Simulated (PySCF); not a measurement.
Frequency calculation, with input and output: CH3FZn

CH3FZn, computed with RKS PBE0-D4/def2-TZVP, density fitting (PySCF 2.14.0).

The geometry comes from this level: PBE0-D4/def2-TZVP.

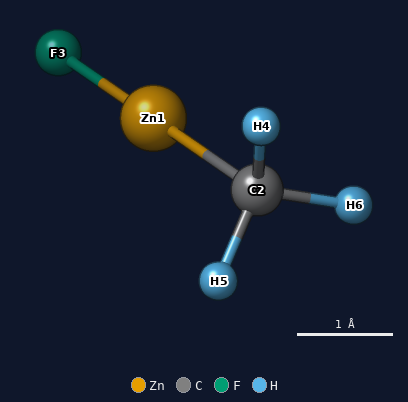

Fig. 1: The structure (ball-and-stick view, seen at a tilt; atoms are numbered from 1 in the order of the input). Sticks mark near contacts. Bond lengths as drawn: C–H 1.09 Å, C–Zn 1.91 Å and F–Zn 1.75 Å.

### Summary

```tsv
quantity	value
outcome	converged
total energy	−52214.5598 eV
hardware	4 threads of Intel Xeon @ 2.50GHz, 180 GiB of memory available, shared host
wall time	2.6 min (CPU time 7.8 min)
peak memory	1.8 GiB
```

### The input
```python
import json, numpy as np
from pyscf import gto, scf, dft, mp, cc
EV, BOHR = 27.211386245988, 0.529177210903
mol = gto.M(atom="""
Zn 0.477535 -0.695838 -0.506331
C -0.593437 0.735427 -1.187344
F 1.460174 -2.009162 0.117203
H -0.988885 1.336859 -0.367113
H 0.003199 1.379581 -1.835402
H -1.430899 0.340300 -1.764725
""", basis="def2-tzvp", charge=0, spin=0, max_memory=8670, verbose=0)
def mean_field(mol, dm=None):
    mf = dft.RKS(mol, xc="pbe0").density_fit()
    mf.conv_tol = 1e-9; mf.grids.level = 4
    mf.kernel(dm0=dm)
    if not mf.converged: mf = mf.newton().run(mf.mo_coeff, mf.mo_occ)
    assert mf.converged
    return mf
def d4(mol):
    from pyscf.dispersion.dftd4 import DFTD4Dispersion
    real = gto.M(atom=[(mol.atom_pure_symbol(i), mol.atom_coord(i)) for i in range(6)], unit='B', charge=mol.charge, spin=None, basis='def2-svp', verbose=0)
    r = DFTD4Dispersion(real, xc="pbe0", atm=True).get_dispersion(grad=True); return r["energy"], r["gradient"]
def energy_and_gradient(mol, dm=None):
    mf = mean_field(mol, dm); e, g = d4(mol)
    return mf, (mf.e_tot + e) * EV, (mf.nuc_grad_method().kernel()[:6] + g) * EV / BOHR
out = {}
from pyscf.hessian import thermo
mf = mean_field(mol); n = mol.natm; h = mf.Hessian().kernel(); x0 = mol.atom_coords()
for i in range(n):
    for a in range(3):
        g = []
        for s in (1, -1):
            x = x0.copy(); x[i, a] += s * 0.005; g.append(d4(mol.set_geom_(x, unit='B', inplace=False))[1])
        h[i, :, a, :] += (g[0] - g[1]) / 0.01
for i in range(n): h[i, i] -= h[i].sum(0)  # translational sum rule: the analytic Hessian lacks the grid's response
w = thermo.harmonic_analysis(mol, h, imaginary_freq=False)['freq_wavenumber']; r = w[w > 0] * 1.239842e-4; T = [298.15, 498.15, 698.15, 898.15]
print("Vibrations: " + " ".join(f"{a:.2f}" for a in w) + f" cm⁻¹, zero-point energy {r.sum() / 2:.6f} eV")
A = [r.sum() / 2 + 8.617333e-5 * t * np.log(1 - np.exp(-r / 8.617333e-5 / t)).sum() for t in T]
out.update(energy=(mf.e_tot + d4(mol)[0]) * EV, converged=True, hessian=(h.transpose(0, 2, 1, 3).reshape(3 * n, -1) * EV / BOHR**2).round(5).tolist(), temperatures=T, free_energy=A)
out['s2'] = mf.spin_square()[0]; out['nelec'] = mol.nelec
print(f"Total energy {out['energy']:.6f} eV, <S^2> {out['s2']:.4f}")
json.dump(out, open("out.json", "w"), default=float)
```

Command:
```bash
OMP_NUM_THREADS=4 python run.py
```

### Output
```
Vibrations: 150.67 150.68 540.77 693.21 722.32 722.38 1209.13 1449.13 1449.15 3060.09 3150.73 3150.86 cm⁻¹, zero-point energy 1.019714 eV
Total energy -52214.559837 eV, <S^2> 0.0000
```

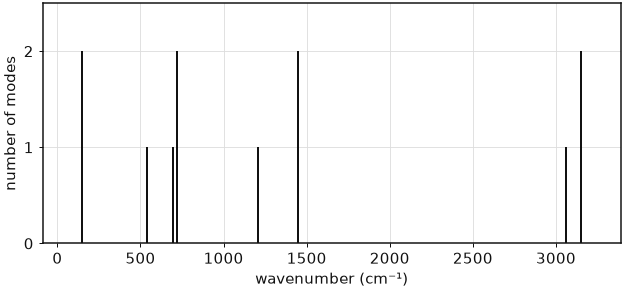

Fig. 2: Harmonic vibrational wavenumbers from the force constants; neighbouring modes closer than 14 cm⁻¹ are counted in one stick. 12 modes from 151 to 3151 cm⁻¹, none imaginary.
